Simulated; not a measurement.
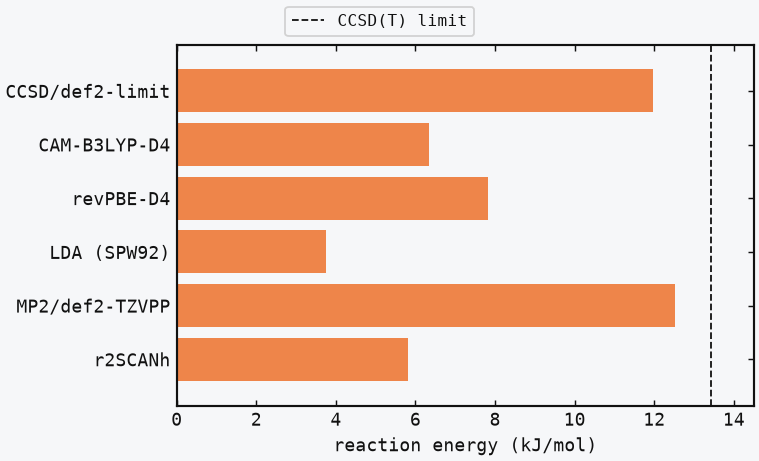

Electronic reaction energy of C₄H₃IO (Ic1ccco1) + HBr (Br) → C₄H₃BrO (Brc1ccco1) + HI (I) (SMILES in brackets) at several levels (functionals in def2-TZVPP unless a basis is named), isolated molecules at PBE0-D4 triple-zeta geometries, minima by their frequencies, no zero-point or thermal terms. The line is frozen-core CCSD(T) at the basis limit (MP2 extrapolated from triple and quadruple zeta, plus CCSD(T) less MP2 in a smaller set). No dispersion term is added to r2SCANh. The distance of MP2/def2-TZVPP to the limit includes basis error. Core potentials past Kr. The limit lies 4.3 kJ/mol from CCSD(T)/def2-TZVPP, so the line itself is uncertain by a part of that.

Q: What range do the values span, the line included?

A: From 3.7 kJ/mol (LDA (SPW92)) to 13.4 kJ/mol (CCSD(T) limit).

Q: What do zero-point energy and temperature add?

A: Zero-point change −0.8 kJ/mol; at 298.15 K and 1 bar the CCSD(T) limit plus thermal terms gives an enthalpy of reaction of 12.2 and a free energy of 12.5 kJ/mol (harmonic PBE0-D4 modes, ideal gas).

Known limits of this run: no scalar relativity up to krypton; outer-core shells are correlated without core-valence functions, which makes the correlated values less sure; spin-orbit coupling is left out, and with I it can shift these values.
